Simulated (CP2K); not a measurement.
# PM6 run of C3H10OSi (trimethylsilanol)

Aim: the vertical singlet–triplet gap of C3H10OSi (trimethylsilanol) at PM6, from 2 runs. 

The calculation is run with CP2K 2026.2.

10 further runs of the same task are left out: 5 that didn't finish, 5 set aside as unsound or not needed.

## Step 1: The structure to begin with

C3H10OSi: 15 atoms, total charge 0, spin state singlet. As SMILES, `C[Si](C)(C)O`. Geometry: relaxed at PBE0-D4/def2-TZVP. This is one conformer, not always the lowest.

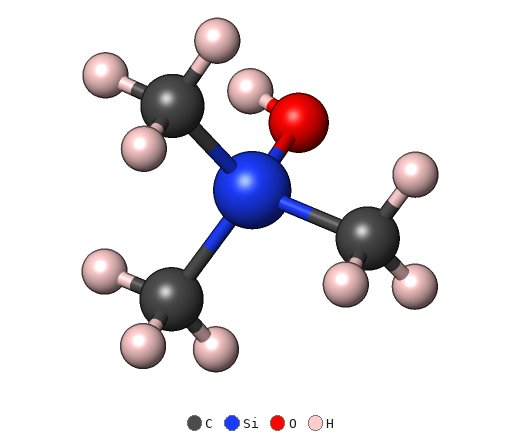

Viewed from a chosen angle; carbon dark grey, silicon blue, oxygen red, hydrogen pink.

## Step 2: The energy at PM6

Input file molecule.pdb:

```
HETATM    1 C    MOL A   1      -1.760   0.191   0.072  1.00  0.00           C
HETATM    2 Si   MOL A   1       0.090   0.201  -0.205  1.00  0.00          SI
HETATM    3 C    MOL A   1       0.960   0.370   1.442  1.00  0.00           C
HETATM    4 C    MOL A   1       0.639  -1.339  -1.093  1.00  0.00           C
HETATM    5 O    MOL A   1       0.516   1.448  -1.213  1.00  0.00           O
HETATM    6 H    MOL A   1      -2.096   1.106   0.568  1.00  0.00           H
HETATM    7 H    MOL A   1      -2.057  -0.652   0.702  1.00  0.00           H
HETATM    8 H    MOL A   1      -2.297   0.108  -0.877  1.00  0.00           H
HETATM    9 H    MOL A   1       0.665   1.288   1.959  1.00  0.00           H
HETATM   10 H    MOL A   1       2.045   0.393   1.311  1.00  0.00           H
HETATM   11 H    MOL A   1       0.718  -0.469   2.101  1.00  0.00           H
HETATM   12 H    MOL A   1       0.405  -2.234  -0.511  1.00  0.00           H
HETATM   13 H    MOL A   1       1.718  -1.323  -1.269  1.00  0.00           H
HETATM   14 H    MOL A   1       0.142  -1.427  -2.062  1.00  0.00           H
HETATM   15 H    MOL A   1       0.312   2.338  -0.926  1.00  0.00           H
END
```

Input file gas.inp:

```
&GLOBAL
   PROJECT gas
   RUN_TYPE ENERGY
   PRINT_LEVEL MEDIUM
&END GLOBAL
&FORCE_EVAL
   METHOD QUICKSTEP
   &DFT
      CHARGE 0
      MULTIPLICITY 1
      # Quickstep
      &QS
         METHOD PM6
         EPS_DEFAULT 1.0E-10
         &SE
            &COULOMB
               CUTOFF [angstrom] 50
               RC_RANGE [angstrom] 0
            &END COULOMB
            &EXCHANGE
               CUTOFF [angstrom] 50
               RC_RANGE [angstrom] 0
            &END EXCHANGE
         &END SE
      &END QS
      # no periodic images
      &POISSON
         PERIODIC NONE
         POISSON_SOLVER ANALYTIC
      &END POISSON
      &SCF
         SCF_GUESS ATOMIC
         EPS_SCF 1.0E-07
         MAX_SCF 30
         &OT ON
            MINIMIZER DIIS
            PRECONDITIONER FULL_ALL
         &END OT
         &OUTER_SCF
            EPS_SCF 1.0E-07
            MAX_SCF 5
         &END OUTER_SCF
      &END SCF
      &PRINT
         &MOMENTS
            PERIODIC F
            REFERENCE COM
            MAX_MOMENT 1
         &END MOMENTS
         &MO_CUBES
            NLUMO 5
            NHOMO -1
            WRITE_CUBE F
         &END MO_CUBES
         &HIRSHFELD OFF
         &END HIRSHFELD
      &END PRINT
   &END DFT
   &SUBSYS
      # vacuum box
      &CELL
         ABC [angstrom] 12.3 12.6 12.2
         PERIODIC NONE
      &END CELL
      &TOPOLOGY
         COORD_FILE_NAME molecule.pdb
         COORD_FILE_FORMAT PDB
         CONN_FILE_FORMAT OFF
         &CENTER_COORDINATES
         &END CENTER_COORDINATES
      &END TOPOLOGY
   &END SUBSYS
&END FORCE_EVAL
```

Launch:

```sh
$ OMP_NUM_THREADS=1 cp2k.psmp -i gas.inp > gas.out 2>&1
```

What it wrote:

```text
CP2K| version string:                                       CP2K version 2026.2
 CP2K| Input file name                                                   gas.inp

 GLOBAL| Basis set file name                                           BASIS_SET
 GLOBAL| Potential file name                                           POTENTIAL
 GLOBAL| Coordinate file name                                       molecule.pdb
 GLOBAL| Method name                                                        CP2K
 GLOBAL| Project name                                                        gas
 GLOBAL| Run type                                                         ENERGY
 GLOBAL| FFT library                                                       FFTW3
 GLOBAL| Diagonalization library                                       ScaLAPACK
 GLOBAL| Global print level                                               MEDIUM
 GLOBAL| Total number of message passing processes                             1
 GLOBAL| Number of threads for this process                                    1
 GLOBAL| CPU model name                          Intel(R) Xeon(R) Platinum 8488C

 CELL| Volume [angstrom^3]:                                          1890.756000
 CELL| Vector a [angstrom]:      12.300     0.000     0.000   |a| =    12.300000
 CELL| Vector b [angstrom]:       0.000    12.600     0.000   |b| =    12.600000
 CELL| Vector c [angstrom]:       0.000     0.000    12.200   |c| =    12.200000
 CELL| Angle (b,c), alpha [degree]:                                    90.000000
 CELL| Angle (a,c), beta  [degree]:                                    90.000000
 CELL| Angle (a,b), gamma [degree]:                                    90.000000
 CELL| Numerically orthorhombic:                                             YES
 CELL| Periodicity                                                          NONE

                                   2008 - 2015

 SEMIEMPIRICAL|                             Coulomb Integral cutoff/taper values
 SEMIEMPIRICAL| Cutoff [a.u.]                                             94.486
 SEMIEMPIRICAL| Taper  [a.u.]                                             94.486
 SEMIEMPIRICAL| Range  [a.u.]                                              0.000

 SEMIEMPIRICAL|                            Exchange Integral cutoff/taper values
 SEMIEMPIRICAL| Cutoff [a.u.]                                             94.486
 SEMIEMPIRICAL| Taper  [a.u.]                                             94.486
 SEMIEMPIRICAL| Range  [a.u.]                                              0.000

 ATOMIC KIND INFORMATION

  1. Atomic kind: C                                     Number of atoms:       3

     Orbital Basis Set                                             Carbon_STO-6G

       Number of orbital shell sets:                                           2
       Number of orbital shells:                                               2
       Number of primitive Cartesian functions:                               12
       Number of Cartesian basis functions:                                    4
       Number of spherical basis functions:                                    4
       Norm type:                                                              2

     AE Potential information for                                         Carbon
       Gaussian exponent of the core charge distribution:               3.373250
       Electronic configuration (s p d ...):                       2   2   0   0

  2. Atomic kind: SI                                    Number of atoms:       1

     Orbital Basis Set                                            Silicon_STO-6G

       Number of orbital shell sets:                                           3
       Number of orbital shells:                                               3
       Number of primitive Cartesian functions:                               18
       Number of Cartesian basis functions:                                   10
       Number of spherical basis functions:                                    9
       Norm type:                                                              2

     AE Potential information for                                        Silicon
       Gaussian exponent of the core charge distribution:               1.623245
       Electronic configuration (s p d ...):                       2   2   0   0

  3. Atomic kind: O                                     Number of atoms:       1

     Orbital Basis Set                                             Oxygen_STO-6G

       Number of orbital shell sets:                                           2
       Number of orbital shells:                                               2
       Number of primitive Cartesian functions:                               12
       Number of Cartesian basis functions:                                    4
       Number of spherical basis functions:                                    4
       Norm type:                                                              2

     AE Potential information for                                         Oxygen
       Gaussian exponent of the core charge distribution:               3.753049
       Electronic configuration (s p d ...):                       2   4   0   0

  4. Atomic kind: H                                     Number of atoms:      10

     Orbital Basis Set                                           Hydrogen_STO-6G

       Number of orbital shell sets:                                           1
       Number of orbital shells:                                               1
       Number of primitive Cartesian functions:                                6
       Number of Cartesian basis functions:                                    1
       Number of spherical basis functions:                                    1
       Norm type:                                                              2

     AE Potential information for                                       Hydrogen
       Gaussian exponent of the core charge distribution:              12.500000
       Electronic configuration (s p d ...):                       1   0   0   0

 MOLECULE KIND INFORMATION

 All atoms are their own molecule, skipping detailed information

 TOTAL NUMBERS AND MAXIMUM NUMBERS

  Total number of            - Atomic kinds:                                   4
                             - Atoms:                                         15
                             - Shell sets:                                    21
                             - Shells:                                        21
                             - Primitive Cartesian functions:                126
                             - Cartesian basis functions:                     36
                             - Spherical basis functions:                     35

  Maximum angular momentum of the orbital basis functions:                     2

 MODULE QUICKSTEP: ATOMIC COORDINATES IN ANGSTROM

   Atom Kind Element         X             Y             Z       Z(eff)     Mass
      1    1 C     6      4.516000      6.439000      6.152500   4.0000  12.0107
      2    2 SI   14      6.366000      6.449000      5.875500   4.0000  28.0855
      3    1 C     6      7.236000      6.618000      7.522500   4.0000  12.0107
      4    1 C     6      6.915000      4.909000      4.987500   4.0000  12.0107
      5    3 O     8      6.792000      7.696000      4.867500   6.0000  15.9994
      6    4 H     1      4.180000      7.354000      6.648500   1.0000   1.0079
[... 7 lines of this table left out ...]
     14    4 H     1      6.418000      4.821000      4.018500   1.0000   1.0079
     15    4 H     1      6.588000      8.586000      5.154500   1.0000   1.0079

 SCF PARAMETERS         Density guess:                                    ATOMIC
                        --------------------------------------------------------
                        max_scf:                                              30
                        max_scf_history:                                       0
                        max_diis:                                              4
                        --------------------------------------------------------
                        eps_scf:                                        1.00E-07
                        eps_scf_history:                                0.00E+00
                        eps_diis:                                       0.00E+00
                        eps_eigval:                                     1.00E-05
                        --------------------------------------------------------
                        level_shift [a.u.]:                             0.000000
                        --------------------------------------------------------
                        Outer loop SCF in use
                        No variables optimised in outer loop
                        eps_scf                                         1.00E-07
                        max_scf                                                5
                        No outer loop optimization
                        step_size                                       5.00E-01

 PW_GRID| Information for grid number                                          1
 PW_GRID| Cutoff [a.u.]                                                      1.0
 PW_GRID| spherical cutoff:                                                   NO
 PW_GRID|   Bounds   1             -6       5                Points:          12
 PW_GRID|   Bounds   2             -6       5                Points:          12
 PW_GRID|   Bounds   3             -6       5                Points:          12
 PW_GRID| Volume element (a.u.^3)   7.384         Volume (a.u.^3)     12759.4541
 PW_GRID| Grid span                                                    FULLSPACE

 POISSON| Solver                                                        ANALYTIC
 POISSON| Periodicity                                                       NONE

 Extrapolation method: initial_guess

 Number of electrons:                                                         32
 Number of occupied orbitals:                                                 16
 Number of molecular orbitals:                                                16

 Number of orbital functions:                                                 35
 Number of independent orbital functions:                                     35

 SCF WAVEFUNCTION OPTIMIZATION

  ----------------------------------- OT ---------------------------------------
  Minimizer      : DIIS                : direct inversion
                                         in the iterative subspace
                                         using   7 DIIS vectors
                                         safer DIIS on
  Preconditioner : FULL_ALL            : diagonalization, state selective
  Precond_solver : DEFAULT
  stepsize       :    0.15000000                  energy_gap     :    0.08000000
  eps_taylor     :   0.10000E-15                  max_taylor     :             4
  ----------------------------------- OT ---------------------------------------

  Step     Update method      Time    Convergence         Total energy    Change
  ------------------------------------------------------------------------------
     1 OT DIIS     0.15E+00    0.0     0.35479154       -24.1278132099 -2.41E+01
     2 OT DIIS     0.15E+00    0.0     0.28304878       -26.7494942288 -2.62E+00
     3 OT DIIS     0.15E+00    0.0     0.25035980       -29.2112654785 -2.46E+00
     4 OT DIIS     0.15E+00    0.0     0.12337570       -31.0924144284 -1.88E+00
     5 OT DIIS     0.15E+00    0.0     0.15473981       -31.2757425640 -1.83E-01
     6 OT DIIS     0.15E+00    0.0     0.10549792       -31.5174238900 -2.42E-01
[... 22 lines of this table left out ...]
    29 OT DIIS     0.15E+00    0.0     0.01257379       -31.9084213422 -6.61E-03
    30 OT SD       0.15E+00    0.0     0.01641589       -31.9137760899 -5.35E-03

  Leaving inner SCF loop after reaching    30 steps.

  Core-core repulsion energy [eV]:                           2351.26195207430737
  Core Hamiltonian energy [eV]:                             -1430.85870168892029
  Two-electron integral energy [eV]:                        -3577.64252375916158
  Electronic energy [eV]:                                   -3219.67996356850108

  Total energy [eV]:                                         -868.41801149419359

  Atomic reference energy [eV]:                               865.73780022561402
  Heat of formation [kcal/mol]:                               -61.80714505564192

  outer SCF iter =    1 RMS gradient =   0.16E-01 energy =        -31.9137760899

  ----------------------------------- OT ---------------------------------------
  Minimizer      : DIIS                : direct inversion
                                         in the iterative subspace
                                         using   7 DIIS vectors
                                         safer DIIS on
  Preconditioner : FULL_ALL            : diagonalization, state selective
  Precond_solver : DEFAULT
  stepsize       :    0.15000000                  energy_gap     :    0.08000000
  eps_taylor     :   0.10000E-15                  max_taylor     :             4
  ----------------------------------- OT ---------------------------------------

  Step     Update method      Time    Convergence         Total energy    Change
  ------------------------------------------------------------------------------
     1 OT DIIS     0.15E+00    0.0     0.03441510       -31.8812516704  3.25E-02
     2 OT DIIS     0.15E+00    0.0     0.01797145       -31.9569859896 -7.57E-02
     3 OT DIIS     0.15E+00    0.0     0.00315995       -31.9849943154 -2.80E-02
     4 OT DIIS     0.15E+00    0.0     0.00150749       -31.9859348559 -9.41E-04
     5 OT DIIS     0.15E+00    0.0     0.00048846       -31.9862161251 -2.81E-04
     6 OT DIIS     0.15E+00    0.0     0.00011332       -31.9862483626 -3.22E-05
[... 4 lines of this table left out ...]
    11 OT DIIS     0.15E+00    0.0     0.00000032       -31.9862502030 -2.66E-11
    12 OT DIIS     0.15E+00    0.0     0.00000007       -31.9862502030 -1.22E-11

  *** SCF run converged in    12 steps ***

  Core-core repulsion energy [eV]:                           2351.26195207430737
  Core Hamiltonian energy [eV]:                             -1428.62846353425084
  Two-electron integral energy [eV]:                        -3586.04724189227181
  Electronic energy [eV]:                                   -3221.65208448038675

  Total energy [eV]:                                         -870.39013240607915

  Atomic reference energy [eV]:                               865.73780022561402
  Heat of formation [kcal/mol]:                              -107.28533727769550

  outer SCF iter =    2 RMS gradient =   0.73E-07 energy =        -31.9862502030
  outer SCF loop converged in   2 iterations or   42 steps

 POPULATION ANALYSIS

  # Atom   Element   Kind        Atomic population                    Net charge
       1      C         1                 4.651978                     -0.651978
       3      C         1                 4.651848                     -0.651848
       4      C         1                 4.635586                     -0.635586
       2      SI        2                 3.429726                      0.570274
       5      O         3                 6.530549                     -0.530549
       6      H         4                 0.834021                      0.165979
[... 7 lines of this table left out ...]
      14      H         4                 0.823682                      0.176318
      15      H         4                 0.656300                      0.343700
 # Total charge                          32.000000                      0.000000

 SE_DIPOLE| Dipole type                                             non-periodic
 SE_DIPOLE| Moment [a.u.]           0.27322592      -0.21944936      -0.51293562
 SE_DIPOLE| Moment [Debye]          0.69447096      -0.55778459      -1.30375219
 SE_DIPOLE| Derivative [a.u.]       0.00000000       0.00000000       0.00000000

 *** WARNING in qs_scf_post_se.F:140 :: Printing of MO cube files not ***
 *** implemented for Semi-Empirical method.                           ***

 ENERGY| Total FORCE_EVAL ( QS ) energy [hartree]            -31.986250203014492

 MEMORY| Estimated peak process memory [MiB]                                 189

 -------------------------------------------------------------------------------
 ----                             MULTIGRID INFO                            ----
 -------------------------------------------------------------------------------
 total grid count     :          2352              cutoff [a.u.]            1.00

 -------------------------------------------------------------------------------
 -                                                                             -
 -                                T I M I N G                                  -
 -                                                                             -
 -------------------------------------------------------------------------------
 SUBROUTINE                       CALLS  ASD         SELF TIME        TOTAL TIME
                                MAXIMUM       AVERAGE  MAXIMUM  AVERAGE  MAXIMUM
 CP2K                                 1  1.0    0.005    0.005    0.412    0.412
 qs_energies                          1  2.0    0.000    0.000    0.398    0.398
 scf_env_do_scf                       1  3.0    0.000    0.000    0.393    0.393
 scf_env_do_scf_inner_loop           42  4.0    0.003    0.003    0.377    0.377
 qs_scf_new_mos                      42  5.0    0.000    0.000    0.333    0.333
 qs_scf_loop_do_ot                   42  6.0    0.000    0.000    0.333    0.333
 ot_scf_mini                         42  7.0    0.000    0.000    0.317    0.317
 dbcsr_multiply_generic             930 10.3    0.016    0.016    0.279    0.279
 ot_mini                             42  8.0    0.000    0.000    0.203    0.203
 qs_ot_get_derivative                42  9.0    0.000    0.000    0.156    0.156
 make_m2s                          1860 11.3    0.009    0.009    0.140    0.140
 qs_ot_get_derivative_diag           39 10.0    0.001    0.001    0.115    0.115
 qs_ot_get_p                         44  7.9    0.000    0.000    0.089    0.089
 make_images                       1860 12.3    0.020    0.020    0.087    0.087
 multiply_cannon                    930 11.3    0.029    0.029    0.061    0.061
 -------------------------------------------------------------------------------

 -------------------------------------------------------------------------------
```

Run time: 1.6 s. Hardware: 1 thread of Intel Xeon Platinum 8488C (Sapphire Rapids), shared host; peak memory 0.19 GiB.

(Part 1 of 2 ends here.)
